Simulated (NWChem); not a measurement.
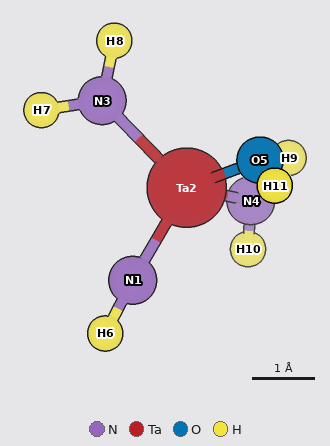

Fig. 1: The input geometry (ball-and-stick view, seen at a tilt; atoms are numbered from 1 in the order of the input). Sticks mark near contacts. Bond lengths as drawn: H–N 1.01 Å, H–O 0.95 Å, N–Ta 1.77 to 1.99 Å and O–Ta 1.92 Å.

# TaN3H6O: energy and gradient calculation

- system: TaN3H6O, SMILES [NH]=[Ta]([NH2])([NH2])[OH]
- method: wB97X/def2-SVP, RKS, core potentials def2-SVP (NWChem 7.3.0)

The geometry comes from this level: PBE0-D4/def2-TZVP.

### Input file
```
start mymol
title "H6N3OTa"
memory stack 880 mb heap 220 mb global 1100 mb

geometry units angstrom noautosym nocenter noautoz
   N     -1.632400     0.259000    -0.809700
   Ta    -0.016400    -0.125500    -0.199500
   N     -0.288900    -0.962100     1.588800
   N      0.956000     1.610500    -0.086700
   O      0.999400    -1.331700    -1.296700
   H     -2.528500     0.413800    -1.238000
   H     -1.175800    -1.060900     2.056100
   H      0.453800    -1.303200     2.182000
   H      1.913700     1.713000     0.217000
   H      0.554800     2.515400    -0.272900
   H      0.830000    -1.785300    -2.119800
end

basis spherical bse
   * library def2-SVP
end

ecp bse
   Ta library def2-SVP
end

dft
   xc wb97x
   mult 1
   grid fine
   convergence energy 1e-08
   maxiter 100
   mulliken
   print low
end

task dft gradient
```

Hardware: 1 thread of Intel Xeon @ 2.50GHz (Skylake/Cascade Lake), 16 GiB of memory available, shared host.

Launch command:
```bash
nwchem mymol.nw > mymol.out
```

### Log
```
Northwest Computational Chemistry Package (NWChem) 7.3.0
             --------------------------------------------------------

           Job information
           ---------------

    nwchem branch   = 7.3.0
    use scalapack   = T
    input           = mymol.nw
    prefix          = mymol.
    data base       = ./mymol.db
    status          = startup
    nproc           =        1

           Memory information
           ------------------

    heap     =     28835840 doubles =      220.0 Mbytes
    stack    =    115343357 doubles =      880.0 Mbytes
    global   =    144179200 doubles =     1100.0 Mbytes (distinct from heap & stack)
    total    =    288358397 doubles =     2200.0 Mbytes
    verify   = yes
    hardfail = no

           Directory information
           ---------------------

  0 permanent = .
  0 scratch   = .

                                NWChem Input Module
                                -------------------

                                      H6N3OTa
                                      -------

 Scaling coordinates for geometry "geometry" by  1.889725989
 (inverse scale =  0.529177249)

                             Geometry "geometry" -> ""
                             -------------------------

 Output coordinates in angstroms (scale by  1.889725989 to convert to a.u.)

  No.       Tag          Charge          X              Y              Z
 ---- ---------------- ---------- -------------- -------------- --------------
    1 N                    7.0000    -1.63240000     0.25900000    -0.80970000
    2 Ta                  73.0000    -0.01640000    -0.12550000    -0.19950000
    3 N                    7.0000    -0.28890000    -0.96210000     1.58880000
    4 N                    7.0000     0.95600000     1.61050000    -0.08670000
    5 O                    8.0000     0.99940000    -1.33170000    -1.29670000
    6 H                    1.0000    -2.52850000     0.41380000    -1.23800000
    7 H                    1.0000    -1.17580000    -1.06090000     2.05610000
    8 H                    1.0000     0.45380000    -1.30320000     2.18200000
    9 H                    1.0000     1.91370000     1.71300000     0.21700000
   10 H                    1.0000     0.55480000     2.51540000    -0.27290000
   11 H                    1.0000     0.83000000    -1.78530000    -2.11980000

      Atomic Mass
      -----------

      N                 14.003070
      Ta               180.948000
      O                 15.994910
      H                  1.007825

 Effective nuclear repulsion energy (a.u.)     767.3324842863

            Nuclear Dipole moment (a.u.)
            ----------------------------
        X                 Y               Z
 ---------------- ---------------- ----------------
     0.1679966404   -24.5106909349   -36.4072719234

            XYZ format geometry
            -------------------
    11
 geometry
 N                    -1.63240000     0.25900000    -0.80970000
 Ta                   -0.01640000    -0.12550000    -0.19950000
 N                    -0.28890000    -0.96210000     1.58880000
 N                     0.95600000     1.61050000    -0.08670000
 O                     0.99940000    -1.33170000    -1.29670000
 H                    -2.52850000     0.41380000    -1.23800000
 H                    -1.17580000    -1.06090000     2.05610000
 H                     0.45380000    -1.30320000     2.18200000
 H                     1.91370000     1.71300000     0.21700000
 H                     0.55480000     2.51540000    -0.27290000
 H                     0.83000000    -1.78530000    -2.11980000

 ==============================================================================
                                internuclear distances
 ------------------------------------------------------------------------------
       center one      |      center two      | atomic units |  angstroms
 ------------------------------------------------------------------------------
    2 Ta               |   1 N                |     3.34414  |     1.76964
    3 N                |   2 Ta               |     3.76628  |     1.99303
    4 N                |   2 Ta               |     3.76619  |     1.99298
    5 O                |   2 Ta               |     3.63035  |     1.92110
    6 H                |   1 N                |     1.89953  |     1.00519
    7 H                |   3 N                |     1.90359  |     1.00733
    8 H                |   3 N                |     1.90838  |     1.00987
    9 H                |   4 N                |     1.90846  |     1.00992
   10 H                |   4 N                |     1.90335  |     1.00721
   11 H                |   5 O                |     1.80461  |     0.95496
 ------------------------------------------------------------------------------
                         number of included internuclear distances:         10
 ==============================================================================

 ==============================================================================
                                 internuclear angles
 ------------------------------------------------------------------------------
        center 1       |       center 2       |       center 3       |  degrees
 ------------------------------------------------------------------------------
    2 Ta               |   1 N                |   6 H                |   173.97
    1 N                |   2 Ta               |   3 N                |   106.01
    1 N                |   2 Ta               |   4 N                |   106.01
    1 N                |   2 Ta               |   5 O                |   114.98
    3 N                |   2 Ta               |   4 N                |   112.43
    3 N                |   2 Ta               |   5 O                |   108.74
    4 N                |   2 Ta               |   5 O                |   108.74
    2 Ta               |   3 N                |   7 H                |   125.30
    2 Ta               |   3 N                |   8 H                |   124.63
    7 H                |   3 N                |   8 H                |   109.99
    2 Ta               |   4 N                |   9 H                |   124.62
    2 Ta               |   4 N                |  10 H                |   125.29
    9 H                |   4 N                |  10 H                |   110.01
    2 Ta               |   5 O                |  11 H                |   134.16
 ------------------------------------------------------------------------------
                            number of included internuclear angles:         14
 ==============================================================================

 Summary of "ao basis" -> "" (spherical)
 ------------------------------------------------------------------------------
       Tag                 Description            Shells   Functions and Types
 ---------------- ------------------------------  ------  ---------------------
 *                          def2-SVP                  on all atoms

                 ECP       "ecp basis" -> "" (cartesian)
                -----
  [basis functions not shown]

                                 NWChem DFT Module
                                 -----------------

                                      H6N3OTa

                      Basis "ao basis" -> "ao basis" (spherical)
                      -----
  [basis functions not shown]

 Summary of "ao basis" -> "ao basis" (spherical)
 ------------------------------------------------------------------------------
       Tag                 Description            Shells   Functions and Types
 ---------------- ------------------------------  ------  ---------------------
 N                          def2-SVP                 6       14   3s2p1d
 Ta                         def2-SVP                12       32   6s3p2d1f
 O                          def2-SVP                 6       14   3s2p1d
 H                          def2-SVP                 3        5   2s1p

  int_init: cando_txs set to always be  F
  Caching 1-el integrals
   Time after variat. SCF:      2.0

     ---------------------------------------------
      Total Density - Mulliken Population Analysis
     ---------------------------------------------

    Atom       Charge   Shell Charges
 -----------   ------   -------------------------------------------------------
    1 N    7     8.14   1.99  1.09  0.56  2.73  1.76  0.01
    2 Ta  13    10.72   0.04 -0.32  1.78  0.53  0.36  0.07  5.48  0.58  0.19  1.56  0.31  0.15
    3 N    7     7.93   1.99  1.04  0.50  2.64  1.76  0.00
    4 N    7     7.93   1.99  1.04  0.50  2.64  1.76  0.00
    5 O    8     8.88   1.99  1.11  0.66  3.14  1.98  0.00
    6 H    1     0.78   0.61  0.13  0.05
    7 H    1     0.75   0.59  0.11  0.05
    8 H    1     0.74   0.59  0.11  0.05
    9 H    1     0.74   0.59  0.11  0.05
   10 H    1     0.75   0.59  0.11  0.05
   11 H    1     0.65   0.53  0.06  0.06
   Time prior to 1st pass:      2.0

           Memory utilization after 1st SCF pass:
           Heap Space remaining (MW):        0.00                 468
          Stack Space remaining (MW):      115.34           115342444

   convergence    iter        energy       DeltaE   RMS-Dens  Diis-err    time
 ---------------- ----- ----------------- --------- --------- ---------  ------
 d= 0,ls=0.0,diis     1   -299.7666830529 -5.16D+02  1.84D-02  2.24D+00    18.2
 d= 0,ls=0.0,diis     2   -299.4309317868  3.36D-01  1.12D-02  5.62D+00    34.0
 d= 0,ls=0.0,diis     3   -300.0170971225 -5.86D-01  1.84D-03  9.03D-02    49.7
 d= 0,ls=0.0,diis     4   -300.0253123267 -8.22D-03  6.45D-04  1.92D-02    65.3
 d= 0,ls=0.0,diis     5   -300.0273357537 -2.02D-03  1.98D-04  7.99D-04    83.6
  Resetting Diis
 d= 0,ls=0.0,diis     6   -300.0274306960 -9.49D-05  6.78D-05  7.57D-05   103.0
 d= 0,ls=0.0,diis     7   -300.0274409987 -1.03D-05  3.57D-05  1.31D-05   122.7
 d= 0,ls=0.0,diis     8   -300.0274413401 -3.41D-07  1.64D-05  1.65D-05   141.5
 d= 0,ls=0.0,diis     9   -300.0274429491 -1.61D-06  6.61D-06  1.95D-07   160.0
 d= 0,ls=0.0,diis    10   -300.0274430075 -5.84D-08  3.07D-06  8.59D-08   178.8
 d= 0,ls=0.0,diis    11   -300.0274430245 -1.71D-08  7.72D-07  1.48D-08   197.9
 d= 0,ls=0.0,diis    12   -300.0274430265 -1.96D-09  2.74D-07  9.06D-10   217.8

         Total DFT energy =     -300.027443026506
      One electron energy =     -856.538501080431
           Coulomb energy =      378.653314559118
    Exchange-Corr. energy =      -38.276389105544
 Nuclear repulsion energy =      216.134132600351

 Numeric. integr. density =       48.000001466364

     Total iterative time =    215.8s

     ---------------------------------------------
      Total Density - Mulliken Population Analysis
     ---------------------------------------------

    Atom       Charge   Shell Charges
 -----------   ------   -------------------------------------------------------
    1 N    7     7.40   1.99  0.99  0.57  2.36  1.48  0.01
    2 Ta  13    12.05   0.04 -0.34  1.87  0.46  0.39  0.03  5.61  0.49  0.36  2.45  0.52  0.18
    3 N    7     7.49   1.99  0.96  0.51  2.44  1.59  0.01
    4 N    7     7.49   1.99  0.96  0.51  2.44  1.59  0.01
    5 O    8     8.46   1.99  1.05  0.68  2.88  1.85  0.01
    6 H    1     0.88   0.72  0.12  0.05
    7 H    1     0.85   0.71  0.10  0.05
    8 H    1     0.86   0.71  0.11  0.05
    9 H    1     0.86   0.71  0.11  0.05
   10 H    1     0.85   0.71  0.10  0.05
   11 H    1     0.79   0.68  0.04  0.07

     -------------------------------------------
      Total Density - Lowdin Population Analysis
     -------------------------------------------

    Atom       Charge   Shell Charges
 -----------   ------   -------------------------------------------------------
    1 N    7     7.16   1.97  0.77  0.49  2.19  1.72  0.02
    2 Ta  13    12.82   0.00  0.03  1.10  0.78  0.35  0.14  4.97  1.24  0.47  2.29  1.10  0.35
    3 N    7     7.18   1.97  0.70  0.45  2.25  1.78  0.02
    4 N    7     7.18   1.97  0.70  0.45  2.25  1.78  0.02
    5 O    8     8.16   1.97  0.86  0.60  2.72  1.99  0.01
    6 H    1     0.93   0.59  0.21  0.13
    7 H    1     0.91   0.59  0.20  0.13
    8 H    1     0.92   0.59  0.20  0.13
    9 H    1     0.92   0.59  0.20  0.13
   10 H    1     0.91   0.59  0.20  0.13
   11 H    1     0.90   0.55  0.16  0.19
  int_init: cando_txs set to always be  F
  intd_init: cando_txs set to always be  F
  int_init: cando_txs set to always be  F
  intd_init: cando_txs set to always be  F

                         DFT ENERGY GRADIENTS

    atom               coordinates                        gradient
                 x          y          z           x          y          z
   1 N      -3.084789   0.489439  -1.530111   -0.007150   0.001708  -0.002674
   2 Ta     -0.030992  -0.237161  -0.377000    0.004658  -0.002461  -0.000387
   3 N      -0.545942  -1.818105   3.002397   -0.001027  -0.002576   0.005707
   4 N       1.806578   3.043404  -0.163839    0.002852   0.005714   0.000345
   5 O       1.888592  -2.516548  -2.450408   -0.000205   0.000027  -0.000099
   6 H      -4.778172   0.781969  -2.339481    0.005433  -0.000927   0.002609
   7 H      -2.221940  -2.004810   3.885466    0.005511   0.001009  -0.004207
   8 H       0.857558  -2.462691   4.123382   -0.004296   0.002526  -0.004218
   9 H       3.616369   3.237101   0.410071   -0.006117  -0.001341  -0.001692
  10 H       1.048420   4.753417  -0.515706    0.001794  -0.006839   0.000847
  11 H       1.568473  -3.373728  -4.005841   -0.001454   0.003159   0.003769

 Task  times  cpu:      311.9s     wall:      311.9s
 Total times  cpu:      311.9s     wall:      311.9s
```

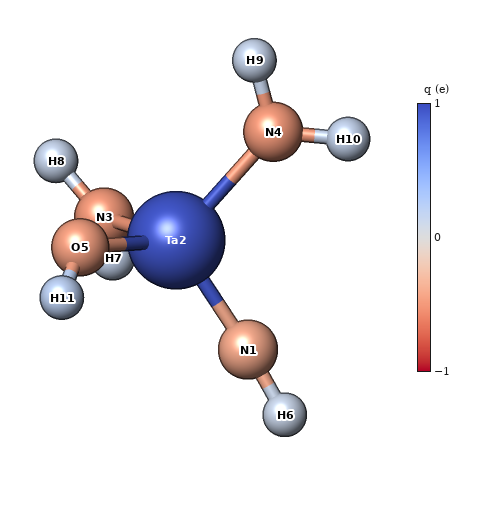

Fig. 2: Mulliken charges, as the colour of each atom (ball-and-stick view, seen at a tilt; atoms are numbered from 1 in the order of the input). By element: N −0.49 to −0.40, Ta +0.95, O −0.46 and H +0.12 to +0.21 e.

### Summary

```csv
quantity,value
outcome,converged
total energy,−300.027443 hartree
largest force,0.402 eV/Å
wall time,5.2 min
peak memory,0.14 GiB
```
